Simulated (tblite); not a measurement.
**Geometry relaxation of CH$_{11}$PS$_{2}$Si$_{3}$ (part 2 of 4)**

The same run, continued: CH$_{11}$PS$_{2}$Si$_{3}$; GFN2-xTB geometry optimisation, gas phase (tblite 0.8.0). It belongs to a series of runs on one base structure; here: H on Si replaced by SSiH3.

Geometry of the input (Å):
```
C  -3.6523  -0.1950  0.7738
S  -3.0056  1.1880  -0.2348
Si -1.8552  0.2138  -1.7878
P  -0.6501  -1.3159  -0.7588
Si 1.2046  -0.2793  -0.1162
S  2.1792  -1.2439  1.5029
Si 4.2076  -0.4888  1.5314
H  -4.6722  -0.3776  0.3987
H  -3.6027  0.0005  1.8543
H  -3.0791  -1.1263  0.5821
H  -2.7464  -0.3754  -2.8044
H  -0.9508  1.1767  -2.4275
H  -0.3361  -2.3381  -1.7353
H  2.0864  -0.2901  -1.3215
H  0.8752  1.1357  0.1380
H  4.5154  -0.1295  0.1462
H  5.1736  -1.5254  1.9059
H  4.2997  0.7122  2.3415
```

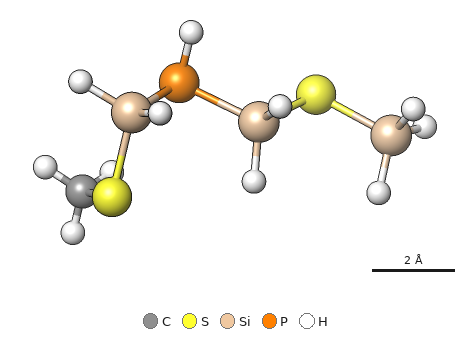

The geometry at step 82 of the log (ball-and-stick view, seen at a tilt).

### Trajectory as extended XYZ, continued
```
18
Properties=species:S:1:pos:R:3:forces:R:3 step=44 energy=-599.49022
C    -3.6500   -0.1251    0.7711    0.0260   0.0220  -0.0240
S    -2.8642    1.1924   -0.2173   -0.0260  -0.0030   0.0050
Si   -1.8150    0.0769   -1.7099    0.0460   0.0050   0.0080
P    -0.5964   -1.4971   -0.7142    0.1010  -0.0450   0.0940
Si    1.2245   -0.3105   -0.1959   -0.0270  -0.0480   0.0380
S     2.2904   -1.5437    1.1905   -0.0120   0.0150   0.0250
Si    4.1493   -0.4907    1.4158   -0.0150   0.0000  -0.0170
H    -4.5973   -0.3977    0.3150    0.0300  -0.0030  -0.0100
H    -3.8193    0.2868    1.7607    0.0020  -0.0260  -0.0080
H    -2.9886   -0.9859    0.8273    0.0120   0.0170   0.0090
H    -2.7418   -0.5882   -2.6187   -0.0790  -0.0290  -0.0130
H    -1.0659    1.1128   -2.3984    0.0440   0.0910  -0.0630
H    -0.0504   -1.9880   -1.8802   -0.0840  -0.0090  -0.0500
H     2.1116   -0.0784   -1.3396   -0.0740   0.0240  -0.0080
H     0.8993    0.9695    0.4275   -0.0090  -0.0200   0.0090
H     4.5746   -0.1267    0.0715    0.0710   0.0120  -0.0050
H     5.0055   -1.4660    2.0620    0.0160  -0.0100   0.0030
H     3.9249    0.7011    2.2212   -0.0240   0.0080   0.0070
18
Properties=species:S:1:pos:R:3:forces:R:3 step=50 energy=-599.50721
C    -3.6208   -0.0946    0.7708    0.0090  -0.0110   0.0330
S    -2.8173    1.2065   -0.2151    0.0640   0.0690  -0.0110
Si   -1.8071    0.0689   -1.7238   -0.0550   0.0210  -0.0170
P    -0.5895   -1.5268   -0.7450   -0.0330  -0.0140  -0.0470
Si    1.2157   -0.3515   -0.1706    0.0130   0.0660  -0.0260
S     2.3589   -1.6490    1.0875    0.0450   0.0440   0.0120
Si    4.1463   -0.4965    1.3991    0.0720   0.0370   0.0320
H    -4.5133   -0.4300    0.2508    0.0320  -0.0390   0.0250
H    -3.8889    0.3538    1.7227   -0.0130  -0.0080  -0.0310
H    -2.9282   -0.9170    0.9329   -0.0050   0.0000  -0.0450
H    -2.8128   -0.5908   -2.5603    0.0460  -0.0100   0.0210
H    -1.1203    1.1197   -2.4683    0.0250  -0.0610   0.0200
H    -0.0608   -2.0119   -1.9262   -0.0450   0.0370   0.0380
H     2.0704    0.0210   -1.3028   -0.0720   0.0030   0.0000
H     0.8542    0.8601    0.5637   -0.0030  -0.0530   0.0060
H     4.6856   -0.1117    0.1000   -0.0110  -0.0500  -0.0140
H     5.0013   -1.4192    2.1247   -0.0260   0.0200  -0.0120
H     3.8178    0.7105    2.1485   -0.0430  -0.0500   0.0160
18
Properties=species:S:1:pos:R:3:forces:R:3 step=55 energy=-599.51809
C    -3.5873   -0.0653    0.7677    0.0220  -0.0050  -0.0210
S    -2.7589    1.2354   -0.2045   -0.0500  -0.0220   0.0480
Si   -1.8147    0.0653   -1.7249    0.0160  -0.0150   0.0240
P    -0.5962   -1.5438   -0.7710   -0.0270   0.0110   0.0400
Si    1.2053   -0.3779   -0.1573   -0.0320  -0.0390   0.0170
S     2.4328   -1.7006    0.9957   -0.0140   0.0060  -0.0580
Si    4.1632   -0.4857    1.3882   -0.0440  -0.0370  -0.0200
H    -4.4244   -0.4701    0.2102   -0.0370   0.0310  -0.0940
H    -3.9485    0.4089    1.6727    0.0350  -0.0190   0.0550
H    -2.8824   -0.8588    1.0003    0.0590   0.0410   0.0390
H    -2.8499   -0.6087   -2.5038   -0.0300  -0.0230  -0.0340
H    -1.1499    1.0935   -2.5129    0.0630  -0.0210  -0.0150
H    -0.0798   -2.0024   -1.9630    0.0180   0.0010  -0.0130
H     2.0014    0.1087   -1.2822    0.0030   0.0270  -0.0550
H     0.8180    0.7489    0.6823   -0.0260   0.0310   0.0300
H     4.7693   -0.1234    0.1123   -0.0140   0.0010   0.0140
H     4.9882   -1.3793    2.1766    0.0290   0.0070   0.0260
H     3.7050    0.6969    2.1020    0.0270   0.0240   0.0140
18
Properties=species:S:1:pos:R:3:forces:R:3 step=60 energy=-599.52353
C    -3.5754   -0.0531    0.7681    0.0440   0.0310  -0.0130
S    -2.7397    1.2478   -0.1927    0.0120   0.0120  -0.0600
Si   -1.8225    0.0606   -1.7225    0.0090  -0.0030   0.0030
P    -0.6000   -1.5521   -0.7806   -0.0010  -0.0180   0.0140
Si    1.1952   -0.3855   -0.1524   -0.0430   0.0320  -0.0240
S     2.4646   -1.7274    0.9250   -0.0210  -0.0660  -0.0120
Si    4.1585   -0.4892    1.3836    0.0090  -0.0020  -0.0040
H    -4.3816   -0.4761    0.1753    0.0360  -0.0060   0.0410
H    -3.9702    0.4230    1.6585   -0.0330  -0.0050   0.0120
H    -2.8499   -0.8132    1.0433   -0.0100  -0.0540  -0.0160
H    -2.8687   -0.6266   -2.4821    0.0030   0.0370   0.0030
H    -1.1444    1.0666   -2.5314    0.0120  -0.0330   0.0160
H    -0.0754   -1.9918   -1.9784   -0.0060   0.0060   0.0250
H     1.9625    0.1548   -1.2766   -0.0230   0.0260  -0.0020
H     0.7978    0.6964    0.7434   -0.0040   0.0080  -0.0040
H     4.7987   -0.1290    0.1248   -0.0010   0.0190   0.0040
H     4.9821   -1.3541    2.2070   -0.0070   0.0020   0.0090
H     3.6598    0.6905    2.0762    0.0250   0.0140   0.0070
18
Properties=species:S:1:pos:R:3:forces:R:3 step=66 energy=-599.52781
C    -3.5482   -0.0422    0.7645   -0.0230  -0.0310  -0.0040
S    -2.7268    1.2637   -0.2013    0.0200  -0.0170   0.0110
Si   -1.8219    0.0556   -1.7199   -0.0240   0.0040  -0.0210
P    -0.6170   -1.5648   -0.7719   -0.0080  -0.0110   0.0100
Si    1.1720   -0.3883   -0.1511    0.0350   0.0000   0.0080
S     2.4800   -1.7433    0.8709   -0.0070   0.0060  -0.0060
Si    4.1553   -0.4941    1.3787   -0.0020   0.0190   0.0010
H    -4.3353   -0.4842    0.1634   -0.0380  -0.0280  -0.0260
H    -3.9781    0.4218    1.6448    0.0340   0.0420   0.0180
H    -2.8244   -0.7996    1.0532    0.0400   0.0160   0.0010
H    -2.8851   -0.6137   -2.4723    0.0150   0.0230   0.0000
H    -1.1277    1.0391   -2.5408    0.0180  -0.0100   0.0090
H    -0.0893   -1.9916   -1.9711    0.0060  -0.0320   0.0000
H     1.9148    0.1939   -1.2719   -0.0300   0.0180   0.0090
H     0.7734    0.6607    0.7807   -0.0060   0.0260   0.0130
H     4.8226   -0.1209    0.1396    0.0070   0.0070  -0.0290
H     4.9714   -1.3394    2.2282   -0.0140  -0.0390  -0.0010
H     3.6554    0.6888    2.0646   -0.0250   0.0080   0.0080
18
Properties=species:S:1:pos:R:3:forces:R:3 step=72 energy=-599.53180
C    -3.5281   -0.0464    0.7578    0.0260   0.0110  -0.0050
S    -2.7147    1.2665   -0.2062   -0.0040   0.0150  -0.0170
Si   -1.8182    0.0530   -1.7227    0.0170  -0.0120  -0.0070
P    -0.6373   -1.5749   -0.7554   -0.0050  -0.0020  -0.0050
Si    1.1484   -0.3842   -0.1422   -0.0200   0.0060  -0.0110
S     2.4888   -1.7381    0.8342   -0.0030   0.0160   0.0010
Si    4.1566   -0.4900    1.3753   -0.0100   0.0020   0.0020
H    -4.3110   -0.5032    0.1601   -0.0050   0.0170   0.0090
H    -3.9540    0.4241    1.6374    0.0140  -0.0240   0.0050
H    -2.7858   -0.7884    1.0412   -0.0150  -0.0080   0.0410
H    -2.8955   -0.5838   -2.4790    0.0080  -0.0150  -0.0240
H    -1.0849    1.0095   -2.5396    0.0030   0.0210   0.0020
H    -0.1113   -2.0194   -1.9499    0.0150  -0.0180   0.0230
H     1.8463    0.2362   -1.2693    0.0180   0.0080  -0.0110
H     0.7502    0.6532    0.8032   -0.0080   0.0020   0.0310
H     4.8380   -0.1090    0.1454    0.0070  -0.0010  -0.0090
H     4.9479   -1.3540    2.2320   -0.0090  -0.0100  -0.0230
H     3.6560    0.6905    2.0659   -0.0310  -0.0080  -0.0010
18
Properties=species:S:1:pos:R:3:forces:R:3 step=77 energy=-599.53407
C    -3.5197   -0.0476    0.7577   -0.0100  -0.0080   0.0450
S    -2.7138    1.2634   -0.2169   -0.0050  -0.0390   0.0080
Si   -1.8115    0.0466   -1.7292    0.0040   0.0090  -0.0060
P    -0.6411   -1.5788   -0.7465    0.0050   0.0180   0.0150
Si    1.1363   -0.3696   -0.1441    0.0080   0.0190   0.0170
S     2.4787   -1.7271    0.8260   -0.0140   0.0150  -0.0090
Si    4.1499   -0.4872    1.3726   -0.0100  -0.0120  -0.0260
H    -4.3153   -0.4996    0.1715    0.0430   0.0130   0.0140
H    -3.9334    0.4189    1.6451   -0.0070   0.0370  -0.0060
H    -2.7821   -0.7933    1.0461    0.0010  -0.0020  -0.0430
H    -2.8854   -0.5794   -2.5000    0.0240  -0.0130  -0.0180
H    -1.0600    1.0049   -2.5287   -0.0120   0.0090  -0.0040
H    -0.1010   -2.0378   -1.9291    0.0040  -0.0110   0.0050
H     1.8340    0.2513   -1.2743   -0.0110  -0.0050   0.0240
H     0.7469    0.6666    0.8107   -0.0050  -0.0350  -0.0190
H     4.8300   -0.1057    0.1396   -0.0080   0.0030   0.0350
H     4.9333   -1.3721    2.2162   -0.0040   0.0220  -0.0210
H     3.6454    0.6880    2.0716   -0.0020  -0.0230  -0.0110
18
Properties=species:S:1:pos:R:3:forces:R:3 step=82 energy=-599.53709
C    -3.4857   -0.0375    0.7645    0.0020   0.0050  -0.0180
S    -2.6879    1.2646   -0.2272    0.0130   0.0200   0.0030
Si   -1.8045    0.0401   -1.7437   -0.0050  -0.0030  -0.0060
P    -0.6574   -1.5868   -0.7387   -0.0020  -0.0130  -0.0020
Si    1.1049   -0.3630   -0.1342    0.0320  -0.0160   0.0130
S     2.4939   -1.7310    0.7474    0.0120  -0.0250  -0.0040
Si    4.1385   -0.4862    1.3554   -0.0220  -0.0080   0.0110
H    -4.2580   -0.5105    0.1660   -0.0230  -0.0140   0.0330
H    -3.9254    0.4438    1.6320    0.0280  -0.0160  -0.0150
H    -2.7400   -0.7685    1.0695   -0.0150   0.0240   0.0140
H    -2.8855   -0.5760   -2.5123    0.0240  -0.0120  -0.0210
H    -1.0447    0.9941   -2.5401   -0.0110   0.0030  -0.0110
H    -0.1005   -2.0772   -1.9013   -0.0120   0.0150   0.0050
H     1.7721    0.3129   -1.2501   -0.0130   0.0200   0.0240
H     0.7066    0.6080    0.8798   -0.0080   0.0120  -0.0110
H     4.8693   -0.0892    0.1595   -0.0110   0.0150  -0.0110
H     4.9009   -1.3720    2.2154    0.0040   0.0080   0.0020
H     3.5944    0.6758    2.0463    0.0060  -0.0150  -0.0080
18
Properties=species:S:1:pos:R:3:forces:R:3 step=88 energy=-599.53949
C    -3.4719   -0.0284    0.7688    0.0060   0.0020   0.0110
S    -2.6682    1.2612   -0.2349   -0.0390   0.0020  -0.0140
Si   -1.7972    0.0299   -1.7525    0.0180  -0.0060   0.0050
P    -0.6556   -1.5921   -0.7335   -0.0150   0.0080  -0.0070
Si    1.0989   -0.3604   -0.1249   -0.0250  -0.0020   0.0070
S     2.5011   -1.7485    0.6993    0.0200  -0.0060   0.0020
Si    4.1208   -0.4925    1.3438    0.0310   0.0000  -0.0050
H    -4.2431   -0.5177    0.1820    0.0030   0.0130  -0.0010
H    -3.9148    0.4658    1.6264    0.0080   0.0080   0.0080
H    -2.7263   -0.7497    1.0939    0.0080  -0.0040  -0.0010
H    -2.8668   -0.5882   -2.5338   -0.0010  -0.0110  -0.0060
H    -1.0398    0.9866   -2.5477    0.0040   0.0000  -0.0120
H    -0.0892   -2.0857   -1.8888   -0.0060   0.0010  -0.0150
H     1.7406    0.3624   -1.2258    0.0060   0.0020   0.0160
H     0.6935    0.5858    0.9108    0.0080  -0.0120   0.0010
H     4.8698   -0.0783    0.1643   -0.0220   0.0100  -0.0080
H     4.8858   -1.3681    2.2111    0.0010  -0.0060   0.0100
H     3.5537    0.6596    2.0297   -0.0070   0.0020   0.0080
18
Properties=species:S:1:pos:R:3:forces:R:3 step=94 energy=-599.54154
C    -3.4416   -0.0134    0.7756   -0.0080   0.0080  -0.0110
S    -2.6641    1.2664   -0.2603   -0.0030  -0.0010  -0.0290
Si   -1.7886    0.0236   -1.7688   -0.0270   0.0120  -0.0020
P    -0.6719   -1.6011   -0.7315    0.0180  -0.0040   0.0020
Si    1.0757   -0.3701   -0.1053    0.0000  -0.0060  -0.0020
S     2.5316   -1.7597    0.6206   -0.0090  -0.0060   0.0070
Si    4.1175   -0.4943    1.3302   -0.0230   0.0090   0.0000
H    -4.2034   -0.5243    0.1955   -0.0110  -0.0170   0.0170
H    -3.8948    0.4925    1.6209    0.0100   0.0120   0.0090
H    -2.6864   -0.7165    1.1185    0.0110   0.0070  -0.0160
H    -2.8501   -0.6041   -2.5552   -0.0050   0.0070   0.0030
H    -1.0305    0.9760   -2.5703    0.0040  -0.0150   0.0080
H    -0.0956   -2.1039   -1.8774    0.0010   0.0020  -0.0160
H     1.6853    0.4250   -1.1730    0.0120  -0.0030  -0.0140
H     0.6647    0.5245    0.9716    0.0050  -0.0140   0.0410
H     4.8784   -0.0504    0.1697    0.0080  -0.0020   0.0090
H     4.8618   -1.3673    2.2194    0.0080   0.0100  -0.0220
H     3.5032    0.6387    2.0081    0.0110   0.0020   0.0160
18
Properties=species:S:1:pos:R:3:forces:R:3 step=99 energy=-599.54503
C    -3.4302    0.0029    0.7830    0.0240   0.0020  -0.0230
S    -2.7055    1.2642   -0.3159   -0.0290   0.0280   0.0560
Si   -1.7918    0.0140   -1.7885    0.0450  -0.0620   0.0090
P    -0.6717   -1.6069   -0.7379   -0.0450   0.0390  -0.0280
Si    1.0664   -0.3773   -0.0855    0.0200   0.0420   0.0210
S     2.5456   -1.7728    0.5821   -0.0180   0.0210   0.0280
Si    4.1024   -0.4892    1.3234    0.0190  -0.0260  -0.0510
H    -4.2089   -0.5319    0.2488   -0.0180   0.0060   0.0100
H    -3.8515    0.5260    1.6356    0.0250  -0.0090  -0.0290
H    -2.6532   -0.6860    1.1069    0.0050   0.0220   0.0010
H    -2.8329   -0.6199   -2.5927   -0.0290  -0.0240  -0.0240
H    -1.0125    0.9563   -2.5802   -0.0010   0.0060   0.0020
H    -0.0970   -2.1049   -1.8883    0.0170   0.0210   0.0200
H     1.6742    0.4587   -1.1256   -0.0270  -0.0130   0.0130
H     0.6670    0.4741    1.0370    0.0020  -0.0660  -0.0510
H     4.8533   -0.0216    0.1628   -0.0060  -0.0010   0.0580
H     4.8559   -1.3689    2.1979    0.0200   0.0150  -0.0200
H     3.4814    0.6249    2.0254   -0.0060   0.0000   0.0070
18
Properties=species:S:1:pos:R:3:forces:R:3 step=104 energy=-599.54828
C    -3.3857    0.0234    0.7840   -0.0070   0.0090  -0.0020
S    -2.7197    1.2700   -0.3647    0.0110  -0.0190  -0.0250
Si   -1.7858    0.0016   -1.8159   -0.0370   0.0220  -0.0020
P    -0.6981   -1.6119   -0.7321    0.0050   0.0020   0.0140
Si    1.0329   -0.3837   -0.0578   -0.0180  -0.0240  -0.0050
S     2.5651   -1.7711    0.4907    0.0110  -0.0100   0.0210
Si    4.0871   -0.4885    1.3012    0.0020   0.0000   0.0200
H    -4.1700   -0.5438    0.2915    0.0210   0.0090   0.0000
H    -3.7946    0.5630    1.6313    0.0040   0.0060   0.0090
H    -2.5839   -0.6352    1.1094    0.0010  -0.0020  -0.0100
H    -2.8099   -0.6409   -2.6378   -0.0160  -0.0020  -0.0050
H    -0.9897    0.9372   -2.6012   -0.0100  -0.0090   0.0090
H    -0.1097   -2.1260   -1.8660    0.0330   0.0100  -0.0040
H     1.5939    0.5319   -1.0530   -0.0140   0.0110  -0.0010
H     0.6285    0.3649    1.1291   -0.0090   0.0040  -0.0040
H     4.8669    0.0238    0.1829    0.0030   0.0060   0.0040
H     4.8351   -1.3686    2.1788    0.0220  -0.0120  -0.0150
H     3.4287    0.5954    2.0179   -0.0020  -0.0030  -0.0030
18
Properties=species:S:1:pos:R:3:forces:R:3 step=110 energy=-599.55027
C    -3.3578    0.0458    0.7880    0.0200  -0.0030   0.0110
S    -2.7658    1.2641   -0.4278    0.0160   0.0230  -0.0120
Si   -1.7969   -0.0112   -1.8469    0.0040  -0.0140  -0.0010
P    -0.7147   -1.6138   -0.7354    0.0090  -0.0170  -0.0230
Si    1.0116   -0.3994   -0.0318    0.0070  -0.0010   0.0120
S     2.5779   -1.7761    0.4541   -0.0160   0.0140  -0.0090
Si    4.0778   -0.4862    1.2943    0.0040  -0.0020   0.0040
H    -4.1572   -0.5434    0.3525   -0.0280  -0.0090  -0.0150
H    -3.7270    0.6035    1.6416   -0.0020   0.0100   0.0040
H    -2.5332   -0.5967    1.0872    0.0160  -0.0060   0.0070
H    -2.7936   -0.6658   -2.6936   -0.0060   0.0000   0.0060
H    -0.9781    0.9206   -2.6129   -0.0140  -0.0020  -0.0060
H    -0.1012   -2.1236   -1.8584    0.0080   0.0060   0.0000
H     1.5454    0.5789   -0.9821   -0.0100  -0.0100  -0.0040
H     0.6092    0.2829    1.1937   -0.0260   0.0270   0.0200
H     4.8508    0.0712    0.1929   -0.0030   0.0020  -0.0050
H     4.8462   -1.3790    2.1408    0.0170  -0.0040   0.0010
H     3.3978    0.5697    2.0322    0.0050  -0.0130   0.0110
18
Properties=species:S:1:pos:R:3:forces:R:3 step=116 energy=-599.55186
C    -3.3571    0.0453    0.7853    0.0020   0.0170  -0.0130
S    -2.7553    1.2692   -0.4245   -0.0110  -0.0320   0.0390
Si   -1.8052   -0.0166   -1.8458    0.0020  -0.0360  -0.0120
P    -0.7100   -1.6188   -0.7434   -0.0080  -0.0160  -0.0190
Si    1.0064   -0.3959   -0.0268   -0.0020   0.0100   0.0090
S     2.5715   -1.7697    0.4740   -0.0210  -0.0060  -0.0040
Si    4.0867   -0.4910    1.3038    0.0120   0.0200  -0.0230
H    -4.1587   -0.5385    0.3421    0.0230   0.0170   0.0120
H    -3.7285    0.6009    1.6402    0.0090  -0.0060  -0.0150
H    -2.5342   -0.6009    1.0842   -0.0150   0.0090  -0.0040
H    -2.8143   -0.6638   -2.6862    0.0200   0.0040   0.0290
H    -0.9894    0.9128   -2.6146    0.0040   0.0150  -0.0340
H    -0.0838   -2.1107   -1.8678   -0.0040   0.0060   0.0020
H     1.5349    0.5666   -0.9953    0.0090   0.0030   0.0060
H     0.5947    0.3048    1.1867   -0.0100   0.0060   0.0030
H     4.8503    0.0661    0.1949   -0.0100   0.0060  -0.0020
H     4.8744   -1.3810    2.1359   -0.0120  -0.0100   0.0020
H     3.4089    0.5627    2.0458    0.0130  -0.0050   0.0250
```

The GFN2-xTB geometry optimisation behind this (18 atoms in its input) took 4.5 s of wall time on one thread of Intel Xeon Platinum 8375C, with a peak memory of 0.18 GiB. The host was shared with other jobs, which can slow a run.
